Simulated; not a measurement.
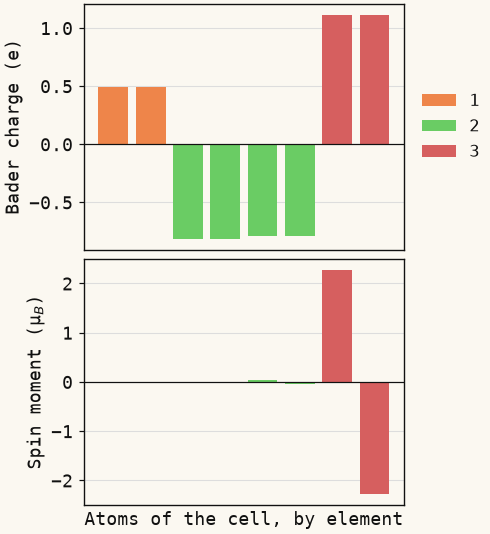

Bader charges of the atoms (positive: electrons lost), with their spin moments below.

System: CoHF₂, space group Cmcm, 8 atoms in the cell, a structure borrowed from another compound.

Level of theory: DFT with r2SCAN, PAW plane waves, spin-polarised, 5×6×6 k mesh, Gaussian smearing of 0.082 eV.

Q: Which number is which element?

A: 1 is H; 2 is F; 3 is Co. The Bader charges are Co +1.11 e, H +0.49 e and F −0.80 e.

The structure was built from a prototype or by substitution, so it need not be a known phase.

Timing: the run behind this (8 atoms in its input) needed 9.7 min on one thread (processor not recorded). The program was a development build.
